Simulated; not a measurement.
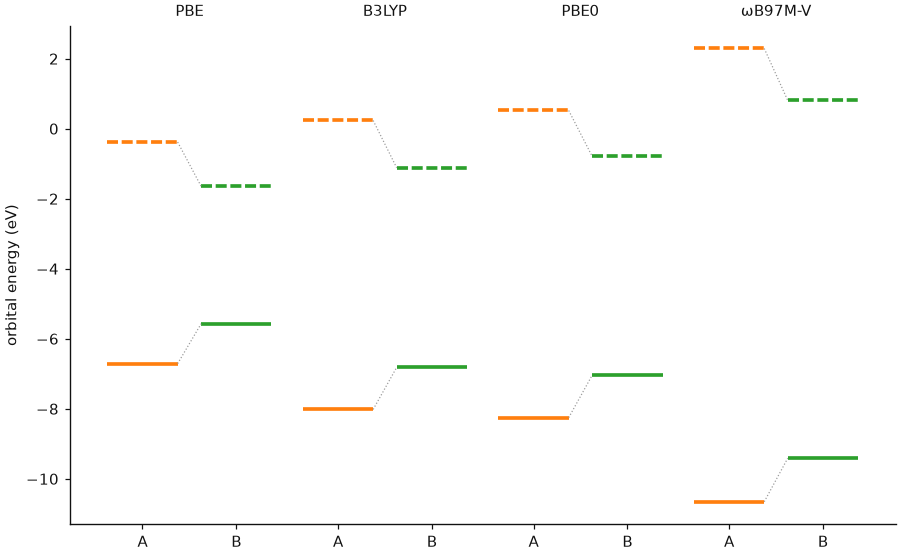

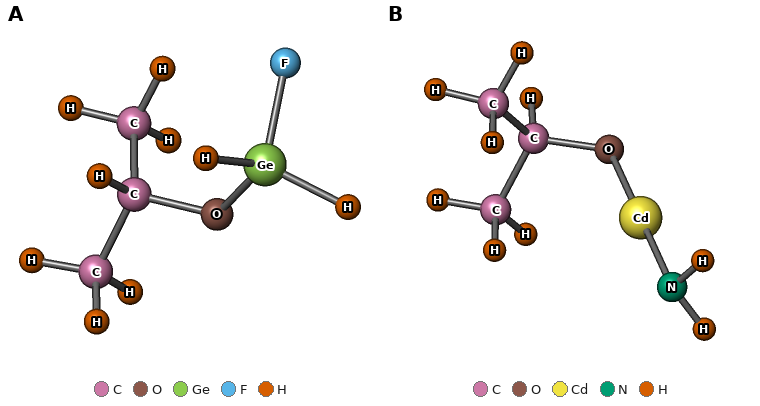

One change: A, C₃H₉FGeO (SMILES CC(C)[O][GeH2][F]), becomes B, C₃H₉CdNO (SMILES CC(C)[O][Cd][NH2]). GeH₂F (bound through Ge) on O is replaced by CdNH₂ (bound through Cd). HOMO (solid) and LUMO (dashed) computed in def2-TZVPP at PBE0-D4/def2-TZVP geometries, both minima by their frequencies, gas phase. Empty levels above zero depend strongly on the basis.

### What does the change do to HOMO and LUMO?

PBE: the HOMO rises by 1.14 eV, the LUMO falls by 1.26 eV, and the separation goes from 6.33 to 3.93 eV. B3LYP: the HOMO rises by 1.20 eV, the LUMO falls by 1.35 eV, and the separation goes from 8.25 to 5.70 eV. PBE0: the HOMO rises by 1.21 eV, the LUMO falls by 1.31 eV, and the separation goes from 8.77 to 6.25 eV. ωB97M-V: the HOMO rises by 1.24 eV, the LUMO falls by 1.48 eV, and the separation goes from 12.95 to 10.22 eV.

### Do the functionals agree on the effect?

They agree on the direction for both levels; the HOMO shift lies between 1.14 and 1.24 eV and the LUMO shift between −1.48 and −1.26 eV, while the separations themselves differ by up to 6.6 eV between functionals.

Known limits of this run: core potentials past krypton; one conformer of each flexible molecule.
